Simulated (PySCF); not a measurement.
# C2H8AsB: NMR shieldings, spin-spin couplings, relativistic core levels

Wanted: NMR shieldings, spin-spin couplings, relativistic core levels for C2H8AsB (`B[AsH]CC`).

Computed with PySCF 2.14.0 and routines of our own; the level stands in each step. Atoms count from 0.

### Step 1. The starting structure

12 atoms, charge 0, multiplicity 1; geometry from: GFN2-xTB.

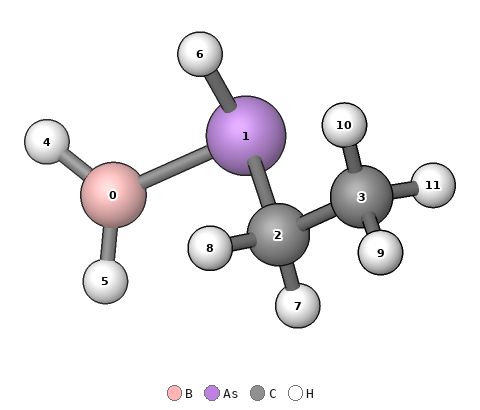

The starting geometry (boron pink, arsenic purple, carbon grey, hydrogen white).

### Step 2. Optimising the geometry at PBE0-D3(BJ)/def2-SVP

What the job is given:

```
{"job": {"xc": "PBE0", "basis": "def2-SVP", "d3": "d3bj", "grid": 1, "maxiter": 30, "shake": 0.01, "kind": "geom"}, "charge": 0, "multiplicity": 1}
B      2.462910    -0.313210     0.459130
As     0.810240     0.684730     0.994930
C     -0.570930    -0.431470     0.040350
C     -1.883320     0.244470    -0.000860
H      3.441570     0.263750     0.208760
H      2.458570    -1.455150     0.469710
H      0.918420     1.759000    -0.058150
H     -0.604020    -1.372150     0.584780
H     -0.212110    -0.650150    -0.945250
H     -2.645500    -0.388640    -0.502620
H     -1.862550     1.192730    -0.513510
H     -2.273600     0.437810     1.018420
```

Launch:

```sh
$ OMP_NUM_THREADS=1 python heavy_run.py task.json out
```

The driver reads the jobs from task.json and runs them one after another.

The program printed:

```text
step   0  E = -2340.95774828  max force = 0.035934
step   1  E = -2340.96390430  max force = 0.006434
step   2  E = -2340.96420467  max force = 0.001932
step   3  E = -2340.96429510  max force = 0.001354
step   4  E = -2340.96434738  max force = 0.001517
step   5  E = -2340.96436623  max force = 0.000469
step   6  E = -2340.96437387  max force = 0.000409
optimisation converged
```

Wall time 43 s (1 thread of Intel Xeon Platinum 8488C, shared host); peak memory 0.47 GiB.

Along the way:

```tsv
step	energy from step 0 (eV)	largest force component (eV/Å)
0	0.0000	1.8478
1	-0.1675	0.3308
2	-0.1757	0.0993
3	-0.1781	0.0696
4	-0.1796	0.0780
5	-0.1801	0.0241
6	-0.1803	0.0210
```

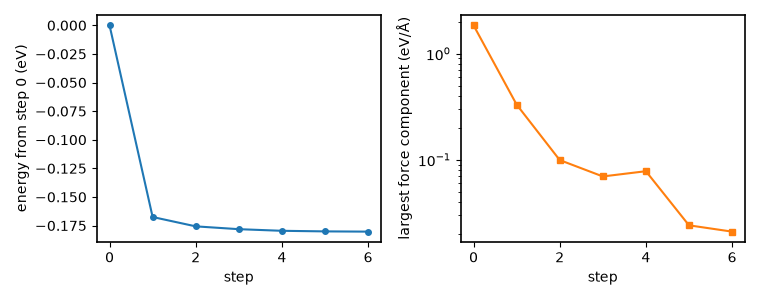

Energy and force, step by step.

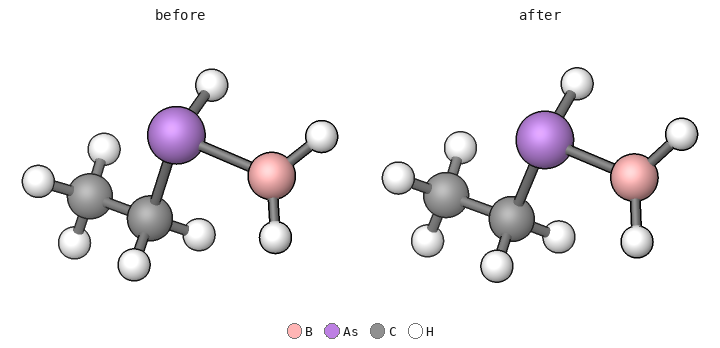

The geometry before (left) and after (right).

Close pairs (by a distance rule), those that changed most:

```tsv
bond	before (Å)	after (Å)	change (Å)
B0–H5	1.142	1.209	+0.067
B0–H4	1.163	1.207	+0.044
C2–C3	1.477	1.519	+0.042
As1–C2	2.016	1.974	-0.042
B0–As1	2.004	1.965	-0.039
C2–H8	1.071	1.099	+0.028
C3–H10	1.078	1.102	+0.023
C2–H7	1.087	1.102	+0.014
```

The next job starts from the end point, and lists it.

```tsv
at the end point	value
point group (found at 0.08 Å tolerance)	C1
rotational constants (GHz, main isotopes)	12.395, 2.632, 2.286
dipole moment (D)	1.42
```

### Step 3. NMR shieldings: PBE0/pcJ-1 As:dyall-v2z, spin–orbit

What the job is given:

```
{"job": {"kind": "hnmr", "xc": "PBE0", "basis": {"default": "pcJ-1", "As": "dyall-v2z"}, "rel": "so"}, "charge": 0, "multiplicity": 1}
B      2.609694    -0.324693     0.380982
As     0.938338     0.652149     0.715334
C     -0.506156    -0.393902    -0.131704
C     -1.852801     0.303512    -0.049104
H      3.645426     0.288223     0.286575
H      2.622299    -1.531260     0.454828
H      1.054154     1.821057    -0.243853
H     -0.520762    -1.352173     0.411383
H     -0.233710    -0.616458    -1.173378
H     -2.644862    -0.316964    -0.497854
H     -1.844921     1.264802    -0.586961
H     -2.138440     0.511020     0.993614
```

Method: PBE0/pcJ-1 As:dyall-v2z GIAO NMR shielding, X2C with spin-orbit coupling, screened-nuclear two-electron part, Gaussian nuclei, gas phase.

The program printed:

```text
spin-free SCF
coarse grid: 42648 points
cycle   1  E = -2366.2645010617  dE = -4.695e-02  |g| = 3.429e-01  |ddm| = 2.563e+00
cycle   2  E = -2366.2624029866  dE =  2.098e-03  |g| = 3.277e-01  |ddm| = 4.867e-01
cycle   3  E = -2366.2853593551  dE = -2.296e-02  |g| = 6.325e-02  |ddm| = 2.707e-01
cycle   4  E = -2366.2861709780  dE = -8.116e-04  |g| = 2.841e-02  |ddm| = 8.095e-02
cycle   5  E = -2366.2864063897  dE = -2.354e-04  |g| = 4.460e-03  |ddm| = 2.824e-02
cycle   6  E = -2366.2864114708  dE = -5.081e-06  |g| = 1.275e-03  |ddm| = 5.562e-03
final grid: 89680 points
cycle   7  E = -2366.2865421530  dE =  1.265e-07  |g| = 1.990e-03  |ddm| = 3.164e-03
cycle   8  E = -2366.2865416191  dE =  5.338e-07  |g| = 2.913e-03  |ddm| = 3.719e-03
cycle   9  E = -2366.2865428003  dE = -1.181e-06  |g| = 1.421e-04  |ddm| = 1.964e-03
cycle  10  E = -2366.2865428038  dE = -3.571e-09  |g| = 7.649e-05  |ddm| = 2.318e-04
converged SCF energy = -2366.2865428038
two-component SCF
cycle   1  E = -2366.2409745859  dE = -2.366e+03  |FDS-SDF| = 1.715e+01
cycle   2  E = -2366.3391756612  dE = -9.820e-02  |FDS-SDF| = 7.912e-02
cycle   3  E = -2366.3392482928  dE = -7.263e-05  |FDS-SDF| = 2.825e-03
cycle   4  E = -2366.3392502593  dE = -1.967e-06  |FDS-SDF| = 1.452e-03
cycle   5  E = -2366.3392504519  dE = -1.926e-07  |FDS-SDF| = 5.727e-04
cycle   6  E = -2366.3392505226  dE = -7.067e-08  |FDS-SDF| = 7.310e-05
cycle   7  E = -2366.3392505263  dE = -3.773e-09  |FDS-SDF| = 3.734e-05
converged, E = -2366.3392505263

Field gradients (au) and densities at the nuclei (bohr^-3)
atom        Vxx        Vyy        Vzz        centre      nuclear mean
  0 B     -0.2176    -0.3060     0.5236         70.952         70.951
  1 As     0.3604     1.9229    -2.2833      32762.004      32724.817
  2 C     -0.0430    -0.1004     0.1433        125.739        125.737
  3 C     -0.0306    -0.0408     0.0714        125.712        125.709
  4 H     -0.0875    -0.1117     0.1992          0.450          0.450
  5 H     -0.0868    -0.1110     0.1978          0.450          0.450
  6 H     -0.0676    -0.0869     0.1544          0.402          0.402
  7 H     -0.1367    -0.1439     0.2806          0.472          0.472
  8 H     -0.1384    -0.1461     0.2845          0.474          0.474
  9 H     -0.1370    -0.1460     0.2830          0.473          0.473
 10 H     -0.1356    -0.1461     0.2817          0.474          0.474
 11 H     -0.1360    -0.1460     0.2820          0.474          0.474
without picture change
  1 As                          -2.3476                     51327.915

Core orbital energies (eV)
atom   shell        mean    spread
  1 As 1s       -11764.524   0.000
  1 As 2s        -1505.954   0.000
  1 As 3s         -198.019   0.000
  1 As 4s          -18.721   0.000
  1 As 2p1/2     -1343.722   0.000
  1 As 2p3/2     -1307.284   0.020
  1 As 3p1/2      -143.116   0.000
  1 As 3p3/2      -138.015   0.079
  1 As 3d3/2       -44.111   0.104
  1 As 3d5/2       -43.383   0.138

Shielding tensors (ppm)
atom      isotropic    diamagn.    paramagn.     s11        s22        s33       span
  0 B        -0.33      193.66     -193.99    -123.34     -13.16     135.50     258.85
  1 As     1652.69     2763.30    -1110.61    1339.11    1706.29    1912.65     573.54
  2 C       170.56      247.87      -77.31     149.41     172.71     189.57      40.16
  3 C       169.50      245.07      -75.57     156.47     164.00     188.05      31.58
  4 H        21.53       28.45       -6.92      10.81      26.15      27.64      16.82
  5 H        21.63       28.86       -7.23      10.23      26.27      28.38      18.15
  6 H        27.30       29.23       -1.93      20.78      24.91      36.20      15.43
  7 H        29.56       31.25       -1.69      23.97      28.21      36.50      12.53
  8 H        28.64       31.17       -2.53      22.14      28.33      35.46      13.32
  9 H        29.75       28.38        1.37      24.41      26.96      37.87      13.46
 10 H        30.36       29.15        1.21      25.49      29.03      36.56      11.07
 11 H        30.06       28.84        1.22      25.98      28.37      35.84       9.87
```

Wall time 1.8 min (1 thread of Intel Xeon Platinum 8488C, shared host); peak memory 1.4 GiB.

Key values:

```tsv
quantity	value
energy from spin-orbit coupling	-0.0527 Eh
```

### Step 4. Spin-spin couplings: PBE0/pcJ-1 As:dyall-v2z, spin–orbit

The job, as its differences from that of step 3:

```diff
@@ -1,2 +1,2 @@
-{"job": {"kind": "hnmr", "xc": "PBE0", "basis": {"default": "pcJ-1", "As": "dyall-v2z"}, "rel": "so"}, "charge": 0, "multiplicity": 1}
+{"job": {"kind": "hj", "xc": "PBE0", "basis": {"default": "pcJ-1", "As": "dyall-v2z"}, "rel": "so", "atoms": [1]}, "charge": 0, "multiplicity": 1}
 B      2.609694    -0.324693     0.380982
```

Level: PBE0/pcJ-1 As:dyall-v2z indirect spin-spin coupling, X2C with spin-orbit coupling, screened-nuclear two-electron part, Gaussian nuclei, gas phase.

The program printed:

```text
spin-free SCF
coarse grid: 42648 points
cycle   1  E = -2366.2645010617  dE = -4.695e-02  |g| = 3.429e-01  |ddm| = 2.563e+00
cycle   2  E = -2366.2624029866  dE =  2.098e-03  |g| = 3.277e-01  |ddm| = 4.867e-01
cycle   3  E = -2366.2853593551  dE = -2.296e-02  |g| = 6.325e-02  |ddm| = 2.707e-01
cycle   4  E = -2366.2861709780  dE = -8.116e-04  |g| = 2.841e-02  |ddm| = 8.095e-02
cycle   5  E = -2366.2864063897  dE = -2.354e-04  |g| = 4.460e-03  |ddm| = 2.824e-02
cycle   6  E = -2366.2864114708  dE = -5.081e-06  |g| = 1.275e-03  |ddm| = 5.562e-03
final grid: 89680 points
cycle   7  E = -2366.2865421530  dE =  1.265e-07  |g| = 1.990e-03  |ddm| = 3.164e-03
cycle   8  E = -2366.2865416191  dE =  5.338e-07  |g| = 2.913e-03  |ddm| = 3.719e-03
cycle   9  E = -2366.2865428003  dE = -1.181e-06  |g| = 1.421e-04  |ddm| = 1.964e-03
cycle  10  E = -2366.2865428038  dE = -3.571e-09  |g| = 7.649e-05  |ddm| = 2.318e-04
converged SCF energy = -2366.2865428038
two-component SCF
cycle   1  E = -2366.2409745859  dE = -2.366e+03  |FDS-SDF| = 1.715e+01
cycle   2  E = -2366.3391756612  dE = -9.820e-02  |FDS-SDF| = 7.912e-02
cycle   3  E = -2366.3392482928  dE = -7.263e-05  |FDS-SDF| = 2.825e-03
cycle   4  E = -2366.3392502593  dE = -1.967e-06  |FDS-SDF| = 1.452e-03
cycle   5  E = -2366.3392504519  dE = -1.926e-07  |FDS-SDF| = 5.727e-04
cycle   6  E = -2366.3392505226  dE = -7.067e-08  |FDS-SDF| = 7.310e-05
cycle   7  E = -2366.3392505263  dE = -3.773e-09  |FDS-SDF| = 3.734e-05
converged, E = -2366.3392505263

Indirect spin-spin couplings
  i        j     bonds      J/Hz   K/1e19 T2/J   anisotropy/Hz
  1  75As   0  11B    1       -1.15       -1.73       156.1
  1  75As   2  13C    1      -41.56      -80.07       112.4
  1  75As   3  13C    2       13.74       26.47        -3.1
  1  75As   4   1H    2       -0.89       -0.43        -5.8
  1  75As   5   1H    2       -1.96       -0.95        -7.2
  1  75As   6   1H    1       94.13       45.61       174.8
  1  75As   7   1H    2       19.95        9.66       -18.3
  1  75As   8   1H    2      -11.01       -5.33         5.4
  1  75As   9   1H    3       43.24       20.95        14.9
  1  75As  10   1H    3        8.74        4.24        -1.7
  1  75As  11   1H    3        5.53        2.68         1.9
```

It took 78 s on 1 thread of Intel Xeon Platinum 8488C, shared host; peak memory 1.1 GiB.

In short:

```tsv
quantity	value
energy from spin-orbit coupling	-0.0527 Eh
```

### Step 5. Relativistic core levels: PBE0/pcJ-1 As:dyall-v2z, spin–orbit

The job, as its differences from that of step 4:

```diff
@@ -1,2 +1,2 @@
-{"job": {"kind": "hj", "xc": "PBE0", "basis": {"default": "pcJ-1", "As": "dyall-v2z"}, "rel": "so", "atoms": [1]}, "charge": 0, "multiplicity": 1}
+{"job": {"kind": "hxps", "xc": "PBE0", "basis": {"default": "pcJ-1", "As": "dyall-v2z"}, "rel": "so", "holes": [[1, "3d"]]}, "charge": 0, "multiplicity": 1}
 B      2.609694    -0.324693     0.380982
```

Method: PBE0/pcJ-1 As:dyall-v2z core ionisation, delta-SCF with one localised hole, X2C with spin-orbit coupling, screened-nuclear two-electron part, Gaussian nuclei, gas phase.

The program printed:

```text
spin-free SCF
coarse grid: 42648 points
cycle   1  E = -2366.2645010617  dE = -4.695e-02  |g| = 3.429e-01  |ddm| = 2.563e+00
cycle   2  E = -2366.2624029866  dE =  2.098e-03  |g| = 3.277e-01  |ddm| = 4.867e-01
cycle   3  E = -2366.2853593551  dE = -2.296e-02  |g| = 6.325e-02  |ddm| = 2.707e-01
cycle   4  E = -2366.2861709780  dE = -8.116e-04  |g| = 2.841e-02  |ddm| = 8.095e-02
cycle   5  E = -2366.2864063897  dE = -2.354e-04  |g| = 4.460e-03  |ddm| = 2.824e-02
cycle   6  E = -2366.2864114708  dE = -5.081e-06  |g| = 1.275e-03  |ddm| = 5.562e-03
final grid: 89680 points
cycle   7  E = -2366.2865421530  dE =  1.265e-07  |g| = 1.990e-03  |ddm| = 3.164e-03
cycle   8  E = -2366.2865416191  dE =  5.338e-07  |g| = 2.913e-03  |ddm| = 3.719e-03
cycle   9  E = -2366.2865428003  dE = -1.181e-06  |g| = 1.421e-04  |ddm| = 1.964e-03
cycle  10  E = -2366.2865428038  dE = -3.571e-09  |g| = 7.649e-05  |ddm| = 2.318e-04
converged SCF energy = -2366.2865428038
two-component SCF
cycle   1  E = -2366.2409745859  dE = -2.366e+03  |FDS-SDF| = 1.715e+01
cycle   2  E = -2366.3391756612  dE = -9.820e-02  |FDS-SDF| = 7.912e-02
cycle   3  E = -2366.3392482928  dE = -7.263e-05  |FDS-SDF| = 2.825e-03
cycle   4  E = -2366.3392502593  dE = -1.967e-06  |FDS-SDF| = 1.452e-03
cycle   5  E = -2366.3392504519  dE = -1.926e-07  |FDS-SDF| = 5.727e-04
cycle   6  E = -2366.3392505226  dE = -7.067e-08  |FDS-SDF| = 7.310e-05
cycle   7  E = -2366.3392505263  dE = -3.773e-09  |FDS-SDF| = 3.734e-05
converged, E = -2366.3392505263

Field gradients (au) and densities at the nuclei (bohr^-3)
atom        Vxx        Vyy        Vzz        centre      nuclear mean
  0 B     -0.2176    -0.3060     0.5236         70.952         70.951
  1 As     0.3604     1.9229    -2.2833      32762.004      32724.817
  2 C     -0.0430    -0.1004     0.1433        125.739        125.737
  3 C     -0.0306    -0.0408     0.0714        125.712        125.709
  4 H     -0.0875    -0.1117     0.1992          0.450          0.450
  5 H     -0.0868    -0.1110     0.1978          0.450          0.450
  6 H     -0.0676    -0.0869     0.1544          0.402          0.402
  7 H     -0.1367    -0.1439     0.2806          0.472          0.472
  8 H     -0.1384    -0.1461     0.2845          0.474          0.474
  9 H     -0.1370    -0.1460     0.2830          0.473          0.473
 10 H     -0.1356    -0.1461     0.2817          0.474          0.474
 11 H     -0.1360    -0.1460     0.2820          0.474          0.474
without picture change
  1 As                          -2.3476                     51327.915

Core orbital energies (eV)
atom   shell        mean    spread
  1 As 1s       -11764.524   0.000
  1 As 2s        -1505.954   0.000
  1 As 3s         -198.019   0.000
  1 As 4s          -18.721   0.000
  1 As 2p1/2     -1343.722   0.000
  1 As 2p3/2     -1307.284   0.020
  1 As 3p1/2      -143.116   0.000
  1 As 3p3/2      -138.015   0.079
  1 As 3d3/2       -44.111   0.104
  1 As 3d5/2       -43.383   0.138

hole in 3d5/2 of atom 1
cycle   1  E = -2364.2436842710  dE = -2.364e+03  |FDS-SDF| = 1.950e+00
cycle   2  E = -2364.2637102720  dE = -2.003e-02  |FDS-SDF| = 2.249e+00
cycle   3  E = -2364.5727183798  dE = -3.090e-01  |FDS-SDF| = 1.284e-01
cycle   4  E = -2364.5746950312  dE = -1.977e-03  |FDS-SDF| = 2.813e-02
cycle   5  E = -2364.5748741325  dE = -1.791e-04  |FDS-SDF| = 1.041e-02
cycle   6  E = -2364.5749022981  dE = -2.817e-05  |FDS-SDF| = 2.552e-03
cycle   7  E = -2364.5749044769  dE = -2.179e-06  |FDS-SDF| = 7.599e-04
cycle   8  E = -2364.5749047491  dE = -2.722e-07  |FDS-SDF| = 2.442e-04
cycle   9  E = -2364.5749047938  dE = -4.468e-08  |FDS-SDF| = 8.680e-05
converged, E = -2364.5749047938

Core binding energies (eV)
atom   line    delta-SCF   -orbital   splitting
  1 As 3d5/2      47.967      43.38     0.728
```

It took 57 s on 1 thread of Intel Xeon Platinum 8488C, shared host; peak memory 1.2 GiB.

In short:

```tsv
quantity	value
energy from spin-orbit coupling	-0.0527 Eh
```

### Step 6. NMR shieldings: PBE0/pcJ-1 As:dyall-v2z, spin-free

The job, as its differences from that of step 5:

```diff
@@ -1,2 +1,2 @@
-{"job": {"kind": "hxps", "xc": "PBE0", "basis": {"default": "pcJ-1", "As": "dyall-v2z"}, "rel": "so", "holes": [[1, "3d"]]}, "charge": 0, "multiplicity": 1}
+{"job": {"kind": "hnmr", "xc": "PBE0", "basis": {"default": "pcJ-1", "As": "dyall-v2z"}, "rel": "sf"}, "charge": 0, "multiplicity": 1}
 B      2.609694    -0.324693     0.380982
```

With the program's defaults for keys left out, this is: PBE0/pcJ-1 As:dyall-v2z GIAO NMR shielding, spin-free X2C, Gaussian nuclei, gas phase.

The program printed:

```text
spin-free SCF
coarse grid: 42648 points
cycle   1  E = -2366.2645010617  dE = -4.695e-02  |g| = 3.429e-01  |ddm| = 2.563e+00
cycle   2  E = -2366.2624029866  dE =  2.098e-03  |g| = 3.277e-01  |ddm| = 4.867e-01
cycle   3  E = -2366.2853593551  dE = -2.296e-02  |g| = 6.325e-02  |ddm| = 2.707e-01
cycle   4  E = -2366.2861709780  dE = -8.116e-04  |g| = 2.841e-02  |ddm| = 8.095e-02
cycle   5  E = -2366.2864063897  dE = -2.354e-04  |g| = 4.460e-03  |ddm| = 2.824e-02
cycle   6  E = -2366.2864114708  dE = -5.081e-06  |g| = 1.275e-03  |ddm| = 5.562e-03
final grid: 89680 points
cycle   7  E = -2366.2865421530  dE =  1.265e-07  |g| = 1.990e-03  |ddm| = 3.164e-03
cycle   8  E = -2366.2865416191  dE =  5.338e-07  |g| = 2.913e-03  |ddm| = 3.719e-03
cycle   9  E = -2366.2865428003  dE = -1.181e-06  |g| = 1.421e-04  |ddm| = 1.964e-03
cycle  10  E = -2366.2865428038  dE = -3.571e-09  |g| = 7.649e-05  |ddm| = 2.318e-04
converged SCF energy = -2366.2865428038
check of the scalar solution
cycle   1  E = -2366.2865428039  dE = -2.366e+03  |FDS-SDF| = 7.649e-05
cycle   2  E = -2366.2865428038  dE =  3.411e-11  |FDS-SDF| = 8.514e-05
converged, E = -2366.2865428038

Field gradients (au) and densities at the nuclei (bohr^-3)
atom        Vxx        Vyy        Vzz        centre      nuclear mean
  0 B     -0.2176    -0.3060     0.5236         70.952         70.951
  1 As     0.3598     1.9226    -2.2825      32759.871      32722.684
  2 C     -0.0430    -0.1004     0.1433        125.739        125.737
  3 C     -0.0306    -0.0408     0.0715        125.712        125.709
  4 H     -0.0875    -0.1117     0.1992          0.450          0.450
  5 H     -0.0868    -0.1110     0.1978          0.450          0.450
  6 H     -0.0676    -0.0869     0.1544          0.403          0.403
  7 H     -0.1367    -0.1439     0.2806          0.472          0.472
  8 H     -0.1384    -0.1461     0.2845          0.474          0.474
  9 H     -0.1370    -0.1460     0.2830          0.473          0.473
 10 H     -0.1356    -0.1461     0.2817          0.474          0.474
 11 H     -0.1360    -0.1460     0.2820          0.474          0.474
without picture change
  1 As                          -2.3466                     51328.262

Core orbital energies (eV)
atom   shell        mean    spread
  1 As 1s       -11764.651   0.000
  1 As 2s        -1505.979   0.000
  1 As 3s         -198.025   0.000
  1 As 4s          -18.722   0.000
  1 As 2p        -1319.253   0.034
  1 As 3p         -139.689   0.135
  1 As 3d          -43.676   0.166

Shielding tensors (ppm)
atom      isotropic    diamagn.    paramagn.     s11        s22        s33       span
  0 B        -2.91      194.12     -197.03    -128.15     -14.22     133.66     261.80
  1 As     1448.41     2889.87    -1441.46    1172.91    1470.50    1701.81     528.90
  2 C       165.78      248.80      -83.02     144.28     171.14     181.93      37.65
  3 C       168.50      245.99      -77.49     155.21     163.45     186.85      31.64
  4 H        21.94       28.44       -6.50      11.57      26.47      27.79      16.22
  5 H        21.97       28.87       -6.89      10.84      26.50      28.58      17.74
  6 H        26.87       29.27       -2.41      20.06      23.88      36.66      16.60
  7 H        29.65       31.25       -1.59      24.14      28.31      36.50      12.36
  8 H        28.84       31.15       -2.31      22.45      28.59      35.48      13.03
  9 H        29.89       28.38        1.51      24.65      27.14      37.87      13.22
 10 H        30.38       29.15        1.24      25.57      29.02      36.56      11.00
 11 H        30.08       28.84        1.24      26.02      28.38      35.82       9.80
```

Wall time 37 s (1 thread of Intel Xeon Platinum 8488C, shared host); peak memory 1.2 GiB.

(Continued in part 2 of 2.)
